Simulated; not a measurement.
# Hf3TiO8: the cell at several levels of theory, part 3 of 3

The system is Hf3TiO8, tetragonal host, a generated structure that needn't be the ground state.

Plane waves.

### 4 Relaxation with PBEsol

Start: the result of step 2.

Contents of input.yaml:

```yaml
crystal:
  lattice:
    - [3.5410565905, 0.0, 0.0]
    - [0.0, 7.1523222618, 0.0]
    - [0.0, 0.0, 5.2947427594]
  atoms:
    - { symbol: Hf, position: [0.5, 0.0, 0.5105713244] }
    - { symbol: Hf, position: [0.0, 0.7525426638, 0.0028856925] }
    - { symbol: O, position: [0.5, 0.7399355186, 0.322672175] }
    - { symbol: O, position: [0.0, 0.0, 0.2085849651] }
    - { symbol: O, position: [0.0, 0.0, 0.7049857358] }
    - { symbol: O, position: [0.5, 0.7525866943, 0.813316066] }
    - { symbol: Ti, position: [0.5, 0.5, 0.4867728181] }
    - { symbol: Hf, position: [0.0, 0.2474573362, 0.0028856925] }
    - { symbol: O, position: [0.5, 0.2600644814, 0.322672175] }
    - { symbol: O, position: [0.0, 0.5, 0.1643448158] }
    - { symbol: O, position: [0.0, 0.5, 0.6469924738] }
    - { symbol: O, position: [0.5, 0.2474133057, 0.813316066] }
kpoints:
  mp_grid: { grid: [6, 4, 4] }
hamiltonian:
  xc: pbesol
scf:
  occupations: { method: fermi_dirac, width: 0.02 }
relax:
  f_tol: 0.005
  cell: {}
output:
  write_density: true
  write_potential: true
  elf: true
  volumetric_format: npy
```

Log:

```text
Engine: dft, x86_64-unknown-linux-gnu
Pseudopotentials: kind: paw
Pseudopotential: Hf, paw, valence charge 26, recommended cutoff 420 eV (normal), Hf.paw
Pseudopotential: O, paw, valence charge 6, recommended cutoff 420 eV (normal), O.paw
Pseudopotential: Ti, paw, valence charge 12, recommended cutoff 420 eV (normal), Ti.paw
Functional definition: PBEsol
  exchange = pbesol_x
  correlation = pbesol_c
Crystal: 12 atoms, lattice volume = 134.099 Å³
Basis set: ecut = 420 eV, 2597 PW (Γ), exchange–correlation on 48×96×72 points (8 copies of the dense FFT grid, shifted against one another)
Bands: 83, of which v1, the nominal top of the filled ones, is band 69 counted from 1 (68 counted from 0)
Symmetry: 4 space group operations
Space group: Pmm2 (ITA 25), of the structure as read, at distance tolerance 5.1e-5 Å
k-points: 36 of 96 (time reversal used)
Non-local potential: Hf, projectors of the file, l = 0: 3, l = 1: 2, l = 2: 2, l = 3: 3
Non-local potential: O, projectors of the file, l = 0: 2, l = 1: 2, l = 2: 1
Non-local potential: Ti, projectors of the file, l = 0: 3, l = 1: 2, l = 2: 3, l = 3: 1
PAW form: soft (Blöchl's): semilocal exchange-correlation on the pseudo side does not see the compensation charge
PAW frozen core: Hf, regenerated for the run's functional, and the local potential with it (the file was generated under x = pbe(κ = 0.804, μ = 0.2195149727645171), c = pbe(β = 0.06672455060314922))
PAW frozen core: O, regenerated for the run's functional, and the local potential with it (the file was generated under x = pbe(κ = 0.804, μ = 0.2195149727645171), c = pbe(β = 0.06672455060314922))
PAW frozen core: Ti, regenerated for the run's functional, and the local potential with it (the file was generated under x = pbe(κ = 0.804, μ = 0.2195149727645171), c = pbe(β = 0.06672455060314922))
PAW one-centre angular grid: Hf, 590 points (default); XC on 64 Gauss nodes
PAW one-centre angular grid: O, 110 points (default); XC on 64 Gauss nodes
PAW one-centre angular grid: Ti, 590 points (default); XC on 64 Gauss nodes
Initial density: superposition of atomic densities (neutral atoms: chi_scale 0, normalization atom), corrected by the library's trained network
Initial wavefunctions: pseudopotential atomic-orbital guess
Functional: x = pbesol(κ = 0.804, μ = 0.12345679012345678), c = pbesol(β = 0.046)
SCF iter   1: F=—  HF=-53774.638660 eV  |F-HF|=—  |Δ(HF+E_count)|=         —  Δρ=1.88e-2  dr2=3.91e-1  ethr=1.77e-3  ⟨swp⟩=5.7  Hψ=9373  notcnv=0  defer=100
preconditioner: auto → Resta (q_TF=auto, 2.741 Å⁻¹)  ε∞=5.6  [insulator: Δε(μ)=2.526 eV  Ē_g=17.129 eV  σ=0.020 eV  W_gap=1.00  n_scr=44 (ndim 8)  ℏωp=36.6 eV  f_vac=0.050  D(μ)=0.00/eV (n_scr^D=0)  ε∞_Penn≈5.6]
SCF iter   2: F=—  HF=-53774.549770 eV  |F-HF|=—  |Δ(HF+E_count)|=   8.89e-2  Δρ=5.75e-3  dr2=4.25e-2  ethr=2.83e-4  ⟨swp⟩=2.0  Hψ=5397  notcnv=0  defer=350
SCF iter   3: F=—  HF=-53774.544561 eV  |F-HF|=—  |Δ(HF+E_count)|=   5.21e-3  Δρ=2.36e-3  dr2=6.04e-3  ethr=3.08e-5  ⟨swp⟩=3.0  Hψ=5304  notcnv=0  defer=350
SCF iter   4: F=—  HF=-53774.544480 eV  |F-HF|=—  |Δ(HF+E_count)|=   8.08e-5  Δρ=1.19e-3  dr2=1.26e-3  ethr=4.38e-6  ⟨swp⟩=2.0  Hψ=4206  notcnv=0  defer=350
SCF iter   5: F=—  HF=-53774.543961 eV  |F-HF|=—  |Δ(HF+E_count)|=   5.19e-4  Δρ=4.66e-4  dr2=2.79e-4  ethr=9.13e-7  ⟨swp⟩=2.0  Hψ=4316  notcnv=0  defer=350
SCF iter   6: F=—  HF=-53774.544032 eV  |F-HF|=—  |Δ(HF+E_count)|=   7.03e-5  Δρ=1.17e-4  dr2=2.17e-5  ethr=2.03e-7  ⟨swp⟩=2.0  Hψ=4373  notcnv=0  defer=350
SCF iter   7: F=—  HF=-53774.544380 eV  |F-HF|=—  |Δ(HF+E_count)|=   3.48e-4  Δρ=5.57e-5  dr2=5.07e-6  ethr=1.57e-8  ⟨swp⟩=2.0  Hψ=4679  notcnv=0  defer=350
SCF iter   8: F=—  HF=-53774.544381 eV  |F-HF|=—  |Δ(HF+E_count)|=   1.47e-6  Δρ=2.33e-5  dr2=7.53e-7  ethr=3.67e-9  ⟨swp⟩=2.0  Hψ=5122  notcnv=0  defer=350
SCF iter   9: F=—  HF=-53774.544382 eV  |F-HF|=—  |Δ(HF+E_count)|=   2.62e-7  Δρ=1.56e-5  dr2=2.62e-7  ethr=5.46e-10  ⟨swp⟩=2.0  Hψ=5122  notcnv=0  defer=350
SCF iter  10: F=-53774.544381 eV  HF=-53774.544381 eV  |F-HF|=4.29e-9  |Δ(HF+E_count)|=   3.80e-8  Δρ=4.46e-6  dr2=2.25e-8  ethr=7.25e-11  ⟨swp⟩=10.6  Hψ=29099  notcnv=0
SCF 1 converged in 10 iterations: F = -53774.544381 eV  dr2 = 2.25e-8
relax step   1: F+E_penalty+E_count = -53774.54438148 eV  Δ(F+E_penalty+E_count) = +0.000e0 eV  max|allowed force component| = 6.727e-2 eV/Å  Δτ_max = 0.0000 Å  P = -7.327 GPa  Ω = 134.099 Å³  (10 SCF iters, dr2 threshold 1.00e-7 eV, accepted)
[... from here on, the SCF cycles and remarks between the steps are left out ...]
relax step   2: F+E_penalty+E_count = -53774.67911965 eV  Δ(F+E_penalty+E_count) = -1.347e-1 eV  max|allowed force component| = 3.054e-1 eV/Å  Δτ_max = 0.0309 Å  P = +1.740 GPa  Ω = 128.472 Å³  energy of the carried Pulay correction = +2.889e-2 eV  (8 SCF iters, dr2 threshold 1.20e-6 eV, accepted)
relax step   3: F+E_penalty+E_count = -53774.68537036 eV  Δ(F+E_penalty+E_count) = -6.251e-3 eV  max|allowed force component| = 9.478e-2 eV/Å  Δτ_max = 0.0202 Å  P = +0.352 GPa  Ω = 129.040 Å³  energy of the carried Pulay correction = +2.592e-2 eV  (6 SCF iters, dr2 threshold 1.20e-6 eV, accepted)
relax step   4: F+E_penalty+E_count = -53774.68861568 eV  Δ(F+E_penalty+E_count) = -3.245e-3 eV  max|allowed force component| = 8.289e-2 eV/Å  Δτ_max = 0.0084 Å  P = -0.135 GPa  Ω = 129.065 Å³  energy of the carried Pulay correction = +2.579e-2 eV  (5 SCF iters, dr2 threshold 1.20e-6 eV, accepted)
relax step   5: F+E_penalty+E_count = -53774.69236814 eV  Δ(F+E_penalty+E_count) = -3.752e-3 eV  max|allowed force component| = 3.991e-2 eV/Å  Δτ_max = 0.0166 Å  P = -0.208 GPa  Ω = 128.779 Å³  energy of the carried Pulay correction = +2.728e-2 eV  (6 SCF iters, dr2 threshold 4.29e-7 eV, accepted)
relax step   6: F+E_penalty+E_count = -53774.69393733 eV  Δ(F+E_penalty+E_count) = -1.569e-3 eV  max|allowed force component| = 3.617e-2 eV/Å  Δτ_max = 0.0083 Å  P = +0.023 GPa  Ω = 128.531 Å³  energy of the carried Pulay correction = +2.858e-2 eV  (6 SCF iters, dr2 threshold 3.43e-7 eV, accepted)
relax step   7: F+E_penalty+E_count = -53774.69405240 eV  Δ(F+E_penalty+E_count) = -1.151e-4 eV  max|allowed force component| = 1.062e-2 eV/Å  Δτ_max = 0.0020 Å  P = +0.020 GPa  Ω = 128.536 Å³  energy of the carried Pulay correction = +2.855e-2 eV  (6 SCF iters, dr2 threshold 8.18e-8 eV, accepted)
relax step   8: F+E_penalty+E_count = -53774.69400285 eV  Δ(F+E_penalty+E_count) = +4.955e-5 eV  max|allowed force component| = 8.670e-3 eV/Å  Δτ_max = 0.0011 Å  P = +0.004 GPa  Ω = 128.557 Å³  energy of the carried Pulay correction = +2.844e-2 eV  (6 SCF iters, dr2 threshold 1.27e-8 eV, accepted)
relax step   9: F+E_penalty+E_count = -53774.69405423 eV  Δ(F+E_penalty+E_count) = -5.138e-5 eV  max|allowed force component| = 7.358e-3 eV/Å  Δτ_max = 0.0028 Å  P = +0.008 GPa  Ω = 128.559 Å³  energy of the carried Pulay correction = +2.843e-2 eV  (7 SCF iters, dr2 threshold 7.28e-9 eV, accepted)
relax step  10: F+E_penalty+E_count = -53774.69404592 eV  Δ(F+E_penalty+E_count) = +8.307e-6 eV  max|allowed force component| = 4.121e-3 eV/Å  Δτ_max = 0.0009 Å  P = +0.002 GPa  Ω = 128.561 Å³  energy of the carried Pulay correction = +2.842e-2 eV  (6 SCF iters, dr2 threshold 3.38e-9 eV, accepted)
relax step  11: F+E_penalty+E_count = -53774.67188043 eV  Δ(F+E_penalty+E_count) = +2.217e-2 eV  max|allowed force component| = 4.229e-3 eV/Å  Δτ_max = 0.0000 Å  P = -0.309 GPa  Ω = 128.561 Å³  stress off target by 3.62e-1 GPa  SCF on the basis re-selected at this cell (its energy is not comparable with the rows above)  (8 SCF iters)
relax step  12: F+E_penalty+E_count = -53774.67384322 eV  Δ(F+E_penalty+E_count) = -1.963e-3 eV  max|allowed force component| = 2.201e-2 eV/Å  Δτ_max = 0.0044 Å  P = +0.261 GPa  Ω = 128.204 Å³  energy of the carried Pulay correction = +1.863e-3 eV  (6 SCF iters, dr2 threshold 3.28e-7 eV, accepted)
relax step  13: F+E_penalty+E_count = -53774.67338931 eV  Δ(F+E_penalty+E_count) = +4.539e-4 eV  max|allowed force component| = 3.547e-3 eV/Å  Δτ_max = 0.0019 Å  P = +0.003 GPa  Ω = 128.320 Å³  energy of the carried Pulay correction = +1.259e-3 eV  (5 SCF iters, dr2 threshold 2.16e-7 eV, accepted)
relax step  14: F+E_penalty+E_count = -53774.67206496 eV  Δ(F+E_penalty+E_count) = +1.324e-3 eV  max|allowed force component| = 3.590e-3 eV/Å  Δτ_max = 0.0000 Å  P = -0.007 GPa  Ω = 128.320 Å³  stress off target by 1.65e-2 GPa  SCF on the basis re-selected at this cell (its energy is not comparable with the rows above)  (7 SCF iters)
basis re-selected at this cell: Δ(F+E_penalty+E_count) = +1.324e-3 eV, ΔP = -0.010 GPa vs the last step (what re-selecting the basis moved, of the pressure what is left beyond the Pulay correction that the steps carried, after the strain that the cell walked since its last selection, with what the two solves' SCF thresholds leave and, on support functions, any second-order correction that the steps lacked; it is no measure of the basis error at this ecutwfc). This SCF's stress stands 1.65e-2 GPa from its target on what of the cell is left free (relax.cell.stress_tol is 5.00e-2 GPa) and its largest allowed force component is 3.59e-3 eV/Å (relax.f_tol is 5.00e-3 eV/Å): within both
SCF converged after 7 iterations
Free energy (F): -53774.672065 eV
Harris-Foulkes:  -53774.672065 eV  (|F-HF|=0.00e0)
Internal energy: -53774.672065 eV  (E = F + TS)
E sigma→0 (E₀):  -53774.672065 eV
Fermi energy:    15.299996 eV
--- Per-component energies (eV) ---
  E_band       = -88.334190
  E_kinetic    = 2939.391533
  E_local      = -19687.583984  (includes V_loc(G=0)·N_el)
  E_nonlocal   = -3320.281073
  E_hartree    = 8919.569822
  E_xc         = -1575.020610
  E_vxc        = -1670.841381  (∫ρ·V_xc dr)
  E_paw        = -22659.858073  (= ΣΔE_a)
  E_vpaw       = 3811.820629  (= ΣTr[D̂ρ^β])
  E_aug_tail   = 0.019962  (compensation charges beyond the density's cutoff)
  E_ewald      = -18395.084604
  E_core_change = 4.174962  (= ΣΔE_core)
  E_smearing   = -0.000000  (= −TS)
  E_closure    = 0.000000  (closes the sum)
  Σ components = -53774.672065   (vs F -53774.672065, Δ=0.00e0)
--- Forces (eV/Å), atoms counted from 1 ---
  atom   1  Hf     0.00000000     0.00000000    -0.00180490
  atom   2  Hf    -0.00000000     0.00084264    -0.00088408
  atom   3  O      0.00000000     0.00358997     0.00156223
  atom   4  O      0.00000000     0.00000000    -0.00156170
  atom   5  O      0.00000000     0.00000000     0.00311021
  atom   6  O      0.00000000     0.00015516     0.00078093
  atom   7  Ti     0.00000000     0.00000000    -0.00261059
  atom   8  Hf    -0.00000000    -0.00084264    -0.00088408
  atom   9  O      0.00000000    -0.00358997     0.00156223
  atom  10  O      0.00000000     0.00000000     0.00179740
  atom  11  O      0.00000000     0.00000000    -0.00185076
  atom  12  O      0.00000000    -0.00015516     0.00078093
  max |Σ_I F_I| component: 2.17e-6 eV/Å
--- Stress (GPa, compression-positive) ---
        0.009122       0.000000       0.000000
        0.000000      -0.012537       0.000000
        0.000000       0.000000      -0.016464
  P = ⅓ Tr σ = -0.0066 GPa (-0.066 kbar)
--- Band table (eV; the first three rows and the last of 36) ---
  k-point 0: bands = ["-46.5081", "-46.2491", "-46.2427", "-42.4700", "-18.8513", "-18.8340", "-18.7126", "-15.4732", "-15.3091", "-15.2988", "-15.1818", "-15.0999", "-15.0634", "-14.9444", "-14.9330", "-14.9249", "-4.3408", "-3.0129", "-2.9723", "-2.5116", "-2.4526", "-2.2624", "-2.2244", "-1.7510", "3.6101", "3.6210", "3.6220", "3.6355", "3.6410", "3.6566", "3.6803", "3.8716", "3.8812", "3.8818", "3.8877", "3.8878", "3.9027", "3.9098", "3.9155", "3.9174", "3.9198", "3.9232", "3.9389", "3.9471", "4.0256", "8.4072", "8.8572", "8.9920", "9.1581", "9.2551", "9.3781", "10.4314", "10.5059", "10.6437", "10.6779", "11.0268", "11.1003", "11.4257", "11.5574", "12.1703", "12.2451", "12.2588", "12.5141", "12.7482", "13.3642", "13.5480", "13.6878", "13.7586", "13.8276", "16.7554", "16.9614", "18.1991", "18.2165", "18.8973", "19.0948", "19.2155", "19.2383", "19.6540", "19.9152", "20.0693", "20.3531", "21.2416", "21.9886"]
[... 3 lines left out ...]
--- Relaxed structure (12 steps of the walk, 12 accepted, 2 SCFs on fresh bases) ---
  F+E_penalty+E_count = -53774.67206496 eV   max|allowed force component| = 3.590e-3 eV/Å   (the final SCF, on the basis selected at the relaxed cell)
  cell:  # Å, volume = 128.3203 Å³
    - [3.5130362251960587, 0.0, 0.0]
    - [0.0, 7.059400032444779, 0.0]
    - [0.0, 0.0, 5.174219149453075]
  atoms:
    - { symbol: Hf, position: [0.5, -3.821266543135386e-20, 0.5081351412915771] }
    - { symbol: Hf, position: [-6.798570903788115e-36, 0.7503966405544514, 0.0011918113860721015] }
    - { symbol: O, position: [0.5, 0.7401698181288106, 0.31582979016925744] }
    - { symbol: O, position: [-6.798570903788115e-36, -3.821266543135386e-20, 0.20998267802965012] }
    - { symbol: O, position: [-6.798570903788115e-36, -3.821266543135386e-20, 0.7086083860566206] }
    - { symbol: O, position: [0.5, 0.7488799159613752, 0.805389200726553] }
    - { symbol: Ti, position: [0.5, 0.49999999999999994, 0.4901942423980723] }
    - { symbol: Hf, position: [-6.798570903788115e-36, 0.24960335944554848, 0.0011918113860721019] }
    - { symbol: O, position: [0.5, 0.2598301818711893, 0.31582979016925744] }
    - { symbol: O, position: [-6.798570903788115e-36, 0.49999999999999994, 0.17870845133227686] }
    - { symbol: O, position: [-6.798570903788115e-36, 0.49999999999999994, 0.659549496328037] }
    - { symbol: O, position: [0.5, 0.25112008403862457, 0.805389200726553] }
```

It took 46 s on 1 × NVIDIA H100 80GB HBM3 with 2 threads of AMD EPYC 7R13 (Zen 3), shared host; peak host memory 1.4 GiB.

Ionic steps:

```csv
step,energy change (meV/atom),largest force (eV/Å),pressure (GPa),volume (Å³/atom)
1,0.0,0.0673,-7.33,11.175
2,-11.2,0.3054,1.74,10.706
3,-11.7,0.0948,0.35,10.753
4,-12.0,0.0829,-0.14,10.755
5,-12.3,0.0399,-0.21,10.732
6,-12.5,0.0362,0.02,10.711
7,-12.5,0.0106,0.02,10.711
8,-12.5,0.0087,0.00,10.713
9,-12.5,0.0074,0.01,10.713
10,-12.5,0.0041,0.00,10.713
11,-10.6,0.0042,-0.31,10.713
12,-10.8,0.0220,0.26,10.684
13,-10.8,0.0035,0.00,10.693
14,-10.6,0.0036,-0.01,10.693
```

Steps 11, 14 solve the same cell on a plane-wave basis chosen anew, so the energy can jump there without a move.

The table lists every geometry solved, with passes on a fresh basis, whose energies don't compare exactly with the rows above.

```
                       before   after   change
                a (Å)   3.541   3.513  -0.79 %
                b (Å)   7.152   7.059  -1.30 %
                c (Å)   5.295   5.174  -2.28 %
     volume (Å³/atom)  11.175  10.693  -4.31 %
shortest distance (Å)   1.924   1.921  -0.15 %
          space group    Pmm2    Pmm2     same
```

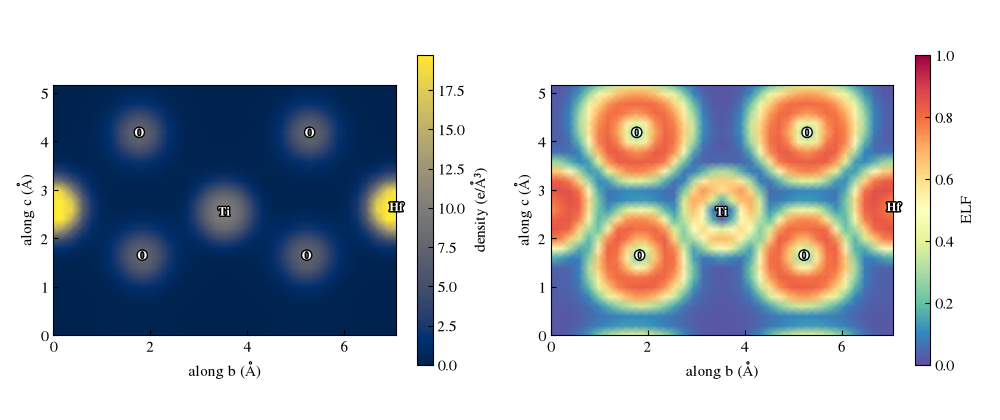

Density (left) and ELF (right) in a lattice plane of the grid's cell (edges 7.06 and 5.17 Å, at 0.500 of the third edge), which holds Hf and O and Ti. Only atoms in the plane are labelled; the density scale stops at 19.73 e/Å³. Both are smooth fields of the valence electrons: close to the nuclei they are not physical.

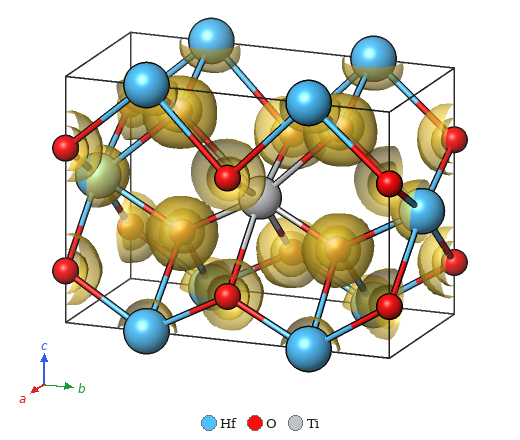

Surface of ELF = 0.78, drawn in one cell.

The highest ELF values outside the cores: 0.84 in the shell around O, 0.6 Å from O.

### 5 All levels compared

What follows sums up all 3 parts.

| level | a (Å) | b (Å) | c (Å) | volume (Å³/atom) | space group | SCF geometries |
| --- | --- | --- | --- | --- | --- | --- |
| PBE | 3.541 | 7.152 | 5.295 | 11.175 | Pmm2 | 15 |
| r2SCAN | 3.522 | 7.078 | 5.219 | 10.844 | Pmm2 | 10 |
| PBEsol | 3.513 | 7.059 | 5.174 | 10.693 | Pmm2 | 14 |

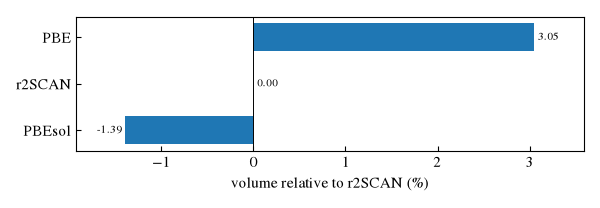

Relaxed volume of each level against r2SCAN.

What this shows: From the start to the first minimum the volume moved by +5.6 %. PBEsol gives the smallest cell and PBE the largest; they differ by 4.5 % in volume, a mean of 1.5 % in length.
